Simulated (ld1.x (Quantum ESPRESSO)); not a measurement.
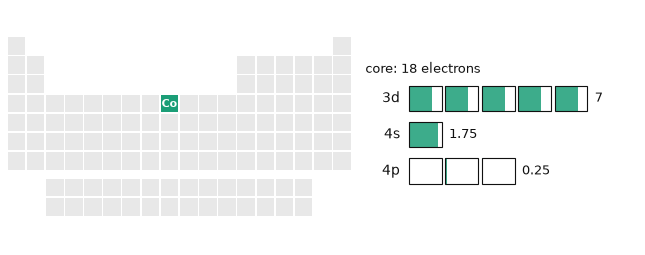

Left, the place of cobalt in the periodic table; right, the valence shells of the reference configuration: a box for each of the 2l + 1 orbitals, shaded by the share of the shell that is filled, with the electron count at the right.

# Co: pseudopotential generation (part 1 of 2)

- system: cobalt (Co, Z = 27), core [Ar], reference valence 3d7 4s1.75 4p0.25, valence charge 9.
- method: RRKJ potential, LDA (PZ), scalar-relativistic, made with ld1.x (Quantum ESPRESSO) 7.5

## Input file
```
 &input
   title='Co', zed=27., rel=1, dft='PZ', iswitch=3,
   config='[Ar] 3d7 4s1.75 4p0.25',
   nld=3, rlderiv=3.10, eminld=-3.0, emaxld=5.0, deld=0.02
 /
 &inputp
   pseudotype=2, tm=.false., rho0=0.005, lloc=2,
   nlcc=.false.,
   file_pseudopw='Co.UPF', file_wfcaegen='ae.wfc', file_wfcncgen='nc.wfc', file_beta='beta', file_chi='chi'
 /
3
4S  1  0   1.75   0.00  2.45  2.45  0.0
4P  2  1   0.25   0.00  2.85  2.85  0.0
3D  3  2   7.00   0.00  1.70  1.70  0.0
 &test
   configts(1)='3d7 4s1.75 4p0.25'
 /
```

## Input of the test run
```
 &input
   title='Co', zed=27., rel=1, dft='PZ', iswitch=2,
   config='[Ar] 3d7 4s1.75 4p0.25'
 /
 &test
   file_pseudo='Co.UPF', nconf=10,
   configts(1)='3d7 4s1.75 4p0.25',
   configts(2)='3d7 4s2 4p0',
   configts(3)='3d7 4s1 4p0',
   configts(4)='3d7 4s0 4p0',
   configts(5)='3d7 4s0 4p1',
   configts(6)='3d7 4s1.5 4p0',
   configts(7)='3d6 4s0 4p0',
   configts(8)='3d6 4s2 4p0',
   configts(9)='3d7 4s1.75 4p0.25', lsdts(9)=1,
   configts(10)='3d7 4s2 4p0', lsdts(10)=1
 /
```

Command:
```bash
ld1.x < Co.in > Co.out
```

## The program's output
```
     Program LD1 v.7.5
     --------------------------- All-electron run ----------------------------

     Co
     scalar relativistic calculation

     atomic number is 27.00
     dft =PZ   lsd =0 sic =0 latt =0  beta=0.20 tr2=1.0E-14
     Exchange-correlation= PZ
                           (   1   1   0   0   0   0   0)
     mesh =1193 r(mesh) =  99.89935 a.u. xmin = -7.00 dx = 0.01250
     1 Ry =  13.60569312 eV, c = 137.03599908

     n l     nl                  e(Ry)          e(Ha)          e(eV)
     1 0     1S 1( 2.00)      -556.9171      -278.4585     -7577.2427
     2 0     2S 1( 2.00)       -65.9697       -32.9849      -897.5636
     2 1     2P 1( 6.00)       -56.5885       -28.2943      -769.9262
     3 0     3S 1( 2.00)        -7.5234        -3.7617      -102.3612
     3 1     3P 1( 6.00)        -4.8513        -2.4256       -66.0047
     3 2     3D 1( 7.00)        -0.6569        -0.3285        -8.9379
     4 0     4S 1( 1.75)        -0.4409        -0.2205        -5.9991
     4 1     4P 1( 0.25)        -0.1210        -0.0605        -1.6460

     final scf error:  7.3E-15 reached in  27 iterations

     Etot =   -2781.467950 Ry,   -1390.733975 Ha,  -37843.799366 eV

     Ekin =    2816.130272 Ry,    1408.065136 Ha,   38315.404274 eV
     Encl =   -6667.298655 Ry,   -3333.649327 Ha,  -90713.219458 eV
     Eh   =    1183.456275 Ry,     591.728138 Ha,   16101.742903 eV
     Exc  =    -113.755843 Ry,     -56.877921 Ha,   -1547.727084 eV

     normalization and overlap integrals

     s(1S/1S) =  1.000000  <r> =   0.0563  <r2> =    0.0043  r(max) =   0.0370
     s(2S/2S) =  1.000000  <r> =   0.2560  <r2> =    0.0774  r(max) =   0.2131
     s(2P/2P) =  1.000000  <r> =   0.2252  <r2> =    0.0623  r(max) =   0.1723
     s(3S/3S) =  1.000000  <r> =   0.7752  <r2> =    0.6947  r(max) =   0.6731
     s(3P/3P) =  1.000000  <r> =   0.8170  <r2> =    0.7892  r(max) =   0.6816
     s(3D/3D) =  1.000000  <r> =   1.0680  <r2> =    1.5433  r(max) =   0.6648
     s(4S/4S) =  1.000000  <r> =   2.8482  <r2> =    9.4633  r(max) =   2.2914
     s(4P/4P) =  1.000000  <r> =   4.2297  <r2> =   21.6034  r(max) =   3.1714

     ------------------------ End of All-electron run ------------------------

     --------------------- Generating NC pseudopotential ---------------------

      Generating local pot.: lloc=2, matching radius rcloc =   1.7000

      Wfc   4S  rcut= 2.470  Estimated cut-off energy=        7.44 Ry
      Using 4 Bessel functions for this wfc, rho(0) = 0.005
      This function has    0 nodes for 0 < r <    2.470

      Wfc   4P  rcut= 2.870  Estimated cut-off energy=       20.97 Ry
      This function has    0 nodes for 0 < r <    2.870

     ------------------- End of pseudopotential generation -------------------

     --------------------------- All-electron run ----------------------------

     Co
     scalar relativistic calculation

     atomic number is 27.00
     dft =PZ   lsd =0 sic =0 latt =0  beta=0.20 tr2=1.0E-14
     Exchange-correlation= PZ
                           (   1   1   0   0   0   0   0)
     mesh =1193 r(mesh) =  99.89935 a.u. xmin = -7.00 dx = 0.01250
     1 Ry =  13.60569312 eV, c = 137.03599908

     n l     nl                  e(Ry)          e(Ha)          e(eV)
     1 0     1S 1( 2.00)      -556.9171      -278.4585     -7577.2427
     2 0     2S 1( 2.00)       -65.9697       -32.9849      -897.5636
     2 1     2P 1( 6.00)       -56.5885       -28.2943      -769.9262
     3 0     3S 1( 2.00)        -7.5234        -3.7617      -102.3612
     3 1     3P 1( 6.00)        -4.8513        -2.4256       -66.0047
     3 2     3D 1( 7.00)        -0.6569        -0.3285        -8.9379
     4 0     4S 1( 1.75)        -0.4409        -0.2205        -5.9991
     4 1     4P 1( 0.25)        -0.1210        -0.0605        -1.6460

     final scf error:  7.3E-15 reached in  27 iterations

     Etot =   -2781.467950 Ry,   -1390.733975 Ha,  -37843.799366 eV

     Ekin =    2816.130272 Ry,    1408.065136 Ha,   38315.404274 eV
     Encl =   -6667.298655 Ry,   -3333.649327 Ha,  -90713.219458 eV
     Eh   =    1183.456275 Ry,     591.728138 Ha,   16101.742903 eV
     Exc  =    -113.755843 Ry,     -56.877921 Ha,   -1547.727084 eV

     normalization and overlap integrals

     s(1S/1S) =  1.000000  <r> =   0.0563  <r2> =    0.0043  r(max) =   0.0370
     s(2S/2S) =  1.000000  <r> =   0.2560  <r2> =    0.0774  r(max) =   0.2131
     s(2P/2P) =  1.000000  <r> =   0.2252  <r2> =    0.0623  r(max) =   0.1723
     s(3S/3S) =  1.000000  <r> =   0.7752  <r2> =    0.6947  r(max) =   0.6731
     s(3P/3P) =  1.000000  <r> =   0.8170  <r2> =    0.7892  r(max) =   0.6816
     s(3D/3D) =  1.000000  <r> =   1.0680  <r2> =    1.5433  r(max) =   0.6648
     s(4S/4S) =  1.000000  <r> =   2.8482  <r2> =    9.4633  r(max) =   2.2914
     s(4P/4P) =  1.000000  <r> =   4.2297  <r2> =   21.6034  r(max) =   3.1714

     ------------------------ End of All-electron run ------------------------

     Computing logarithmic derivative in   3.11252
     Computing logarithmic derivative in   3.11252
     Computing the partial wave expansion
     R is outside the sphere for l=    0 j= 0.00
     R is outside the sphere for l=    1 j= 0.00
       no projector for channel:   2

     ---------------------- Testing the pseudopotential ----------------------

     Co
     scalar relativistic calculation

     atomic number is 27.00   valence charge is  9.00
     dft =PZ   lsd =0 sic =0 latt =0  beta=0.20 tr2=1.0E-14
     mesh =1193 r(mesh) =  99.89935 xmin = -7.00 dx = 0.01250

     n l     nl             e AE (Ry)        e PS (Ry)    De AE-PS (Ry)
     3 2     3D   1( 7.00)       -0.65692       -0.65692        0.00000
     1 0     4S   1( 1.75)       -0.44092       -0.44093        0.00000
     2 1     4P   1( 0.25)       -0.12098       -0.12098        0.00000

     eps = 2.2E-15  iter = 28

     Etot =   -2781.467950 Ry,   -1390.733975 Ha,  -37843.799366 eV
     Etotps =   -54.999362 Ry,     -27.499681 Ha,    -748.304438 eV

     Ekin =      79.253587 Ry,      39.626793 Ha,    1078.299979 eV
     Encl =    -178.075978 Ry,     -89.037989 Ha,   -2422.847107 eV
     Ehrt =      52.586756 Ry,      26.293378 Ha,     715.479262 eV
     Ecxc =      -9.595860 Ry,      -4.797930 Ha,    -130.558329 eV
     Epseu=       0.832134 Ry,       0.416067 Ha,      11.321758 eV

     ---------------------- End of pseudopotential test ----------------------
```

## Output of the test run (extracts)
```
     ---------------------- Testing the pseudopotential ----------------------

     Co
     scalar relativistic calculation

     atomic number is 27.00   valence charge is  9.00
     dft =PZ   lsd =0 sic =0 latt =0  beta=0.20 tr2=1.0E-14
     mesh =1193 r(mesh) =  99.89935 xmin = -7.00 dx = 0.01250

     n l     nl             e AE (Ry)        e PS (Ry)    De AE-PS (Ry)
     3 2     3D   1( 7.00)       -0.65692       -0.65692        0.00000
     1 0     4S   1( 1.75)       -0.44092       -0.44093        0.00000
     2 1     4P   1( 0.25)       -0.12098       -0.12098        0.00000

     eps = 4.3E-15  iter = 26

     Etot =   -2781.467950 Ry,   -1390.733975 Ha,  -37843.799366 eV
     Etotps =   -54.999363 Ry,     -27.499682 Ha,    -748.304455 eV

     Ekin =      79.253586 Ry,      39.626793 Ha,    1078.299965 eV
     Encl =    -178.075978 Ry,     -89.037989 Ha,   -2422.847116 eV
     Ehrt =      52.586756 Ry,      26.293378 Ha,     715.479267 eV
     Ecxc =      -9.595860 Ry,      -4.797930 Ha,    -130.558330 eV
     Epseu=       0.832134 Ry,       0.416067 Ha,      11.321759 eV

     ---------------------- End of pseudopotential test ----------------------

     ---------------------- Testing the pseudopotential ----------------------

     Co
     scalar relativistic calculation

     atomic number is 27.00   valence charge is  9.00
     dft =PZ   lsd =0 sic =0 latt =0  beta=0.20 tr2=1.0E-14
     mesh =1193 r(mesh) =  99.89935 xmin = -7.00 dx = 0.01250

     n l     nl             e AE (Ry)        e PS (Ry)    De AE-PS (Ry)
     3 2     3D   1( 7.00)       -0.62172       -0.62162       -0.00010
     1 0     4S   1( 2.00)       -0.41749       -0.41757        0.00008
     2 1     4P   1( 0.00)       -0.10222       -0.10226        0.00003

     eps = 1.3E-15  iter = 19

     Etot =   -2781.547307 Ry,   -1390.773653 Ha,  -37844.879062 eV
     Etotps =   -55.078730 Ry,     -27.539365 Ha,    -749.384295 eV
     dEtot_ae =      -0.079356 Ry
     dEtot_ps =      -0.079367 Ry,   Delta E=       0.000011 Ry

     Ekin =      79.083987 Ry,      39.541994 Ha,    1075.992464 eV
     Encl =    -178.326989 Ry,     -89.163495 Ha,   -2426.262290 eV
     Ehrt =      52.889598 Ry,      26.444799 Ha,     719.599639 eV
     Ecxc =      -9.627741 Ry,      -4.813870 Ha,    -130.992089 eV
     Epseu=       0.902415 Ry,       0.451207 Ha,      12.277980 eV

     ---------------------- End of pseudopotential test ----------------------

     ---------------------- Testing the pseudopotential ----------------------

     Co
     scalar relativistic calculation

     atomic number is 27.00   valence charge is  9.00
     dft =PZ   lsd =0 sic =0 latt =0  beta=0.20 tr2=1.0E-14
     mesh =1193 r(mesh) =  99.89935 xmin = -7.00 dx = 0.01250

     n l     nl             e AE (Ry)        e PS (Ry)    De AE-PS (Ry)
     3 2     3D   1( 7.00)       -1.27044       -1.26744       -0.00301
     1 0     4S   1( 1.00)       -0.96136       -0.96074       -0.00062
     2 1     4P   1( 0.00)       -0.56452       -0.56425       -0.00027

     eps = 3.9E-15  iter = 18

     Etot =   -2780.864088 Ry,   -1390.432044 Ha,  -37835.583398 eV
     Etotps =   -54.395642 Ry,     -27.197821 Ha,    -740.090406 eV
     dEtot_ae =       0.603863 Ry
     dEtot_ps =       0.603722 Ry,   Delta E=       0.000141 Ry

     Ekin =      79.825881 Ry,      39.912940 Ha,    1086.086439 eV
     Encl =    -173.015062 Ry,     -86.507531 Ha,   -2353.989841 eV
     Ehrt =      47.441064 Ry,      23.720532 Ha,     645.468552 eV
     Ecxc =      -9.230641 Ry,      -4.615320 Ha,    -125.589264 eV
     Epseu=       0.583117 Ry,       0.291558 Ha,       7.933708 eV

     ---------------------- End of pseudopotential test ----------------------

     ---------------------- Testing the pseudopotential ----------------------

     Co
     scalar relativistic calculation

     atomic number is 27.00   valence charge is  9.00
     dft =PZ   lsd =0 sic =0 latt =0  beta=0.20 tr2=1.0E-14
     mesh =1193 r(mesh) =  99.89935 xmin = -7.00 dx = 0.01250

     n l     nl             e AE (Ry)        e PS (Ry)    De AE-PS (Ry)
     3 2     3D   1( 7.00)       -2.01329       -2.00624       -0.00705  !
     1 0     4S   1( 0.00)       -1.55191       -1.54896       -0.00294
     2 1     4P   1( 0.00)       -1.08071       -1.08071        0.00000

     eps = 1.6E-15  iter = 15

     Etot =   -2779.608381 Ry,   -1389.804191 Ha,  -37818.498637 eV
     Etotps =   -53.141376 Ry,     -26.570688 Ha,    -723.025254 eV
     dEtot_ae =       1.859569 Ry
     dEtot_ps =       1.857987 Ry,   Delta E=       0.001582 Ry

     Ekin =      80.871652 Ry,      40.435826 Ha,    1100.314881 eV
     Encl =    -167.041296 Ry,     -83.520648 Ha,   -2272.712618 eV
     Ehrt =      41.854758 Ry,      20.927379 Ha,     569.462997 eV
     Ecxc =      -8.826490 Ry,      -4.413245 Ha,    -120.090515 eV

     ---------------------- End of pseudopotential test ----------------------

     ---------------------- Testing the pseudopotential ----------------------

     Co
     scalar relativistic calculation

     atomic number is 27.00   valence charge is  9.00
     dft =PZ   lsd =0 sic =0 latt =0  beta=0.20 tr2=1.0E-14
     mesh =1193 r(mesh) =  99.89935 xmin = -7.00 dx = 0.01250

     n l     nl             e AE (Ry)        e PS (Ry)    De AE-PS (Ry)
     3 2     3D   1( 7.00)       -1.37958       -2.00624        0.62666  !
     1 0     4S   1( 0.00)       -1.03018       -1.33924        0.30906  !
     2 1     4P   1( 1.00)       -0.62456       -0.63428        0.00972  !

     eps = 2.9E-15  iter = 19

     Etot =   -2780.463349 Ry,   -1390.231675 Ha,  -37830.131070 eV
     Etotps =   -53.775656 Ry,     -26.887828 Ha,    -731.655079 eV
     dEtot_ae =       1.004601 Ry
     dEtot_ps =       1.223707 Ry,   Delta E=      -0.219105 Ry

     Ekin =      80.237372 Ry,      40.118686 Ha,    1091.685056 eV
     Encl =    -167.041296 Ry,     -83.520648 Ha,   -2272.712617 eV
     Ehrt =      41.854758 Ry,      20.927379 Ha,     569.462997 eV
     Ecxc =      -8.826490 Ry,      -4.413245 Ha,    -120.090515 eV

     ---------------------- End of pseudopotential test ----------------------

     ---------------------- Testing the pseudopotential ----------------------

     Co
     scalar relativistic calculation

     atomic number is 27.00   valence charge is  9.00
     dft =PZ   lsd =0 sic =0 latt =0  beta=0.20 tr2=1.0E-14
     mesh =1193 r(mesh) =  99.89935 xmin = -7.00 dx = 0.01250

     n l     nl             e AE (Ry)        e PS (Ry)    De AE-PS (Ry)
     3 2     3D   1( 7.00)       -0.93217       -0.93078       -0.00139
     1 0     4S   1( 1.50)       -0.68022       -0.68006       -0.00015
     2 1     4P   1( 0.00)       -0.32156       -0.32155       -0.00001

     eps = 5.6E-15  iter = 20

     Etot =   -2781.273791 Ry,   -1390.636895 Ha,  -37841.157688 eV
     Etotps =   -54.805199 Ry,     -27.402599 Ha,    -745.662713 eV
     dEtot_ae =       0.194160 Ry
     dEtot_ps =       0.194165 Ry,   Delta E=      -0.000005 Ry

     Ekin =      79.422371 Ry,      39.711185 Ha,    1080.596406 eV
     Encl =    -175.773559 Ry,     -87.886780 Ha,   -2391.521107 eV
     Ehrt =      50.208948 Ry,      25.104474 Ha,     683.127537 eV
     Ecxc =      -9.434236 Ry,      -4.717118 Ha,    -128.359319 eV
     Epseu=       0.771278 Ry,       0.385639 Ha,      10.493770 eV

     ---------------------- End of pseudopotential test ----------------------
```

(Continued in part 2.) Outcome of the run: generated, with a ghost state.

Run time: the run behind this took 2.1 s (wall time) on one thread (processor not recorded).
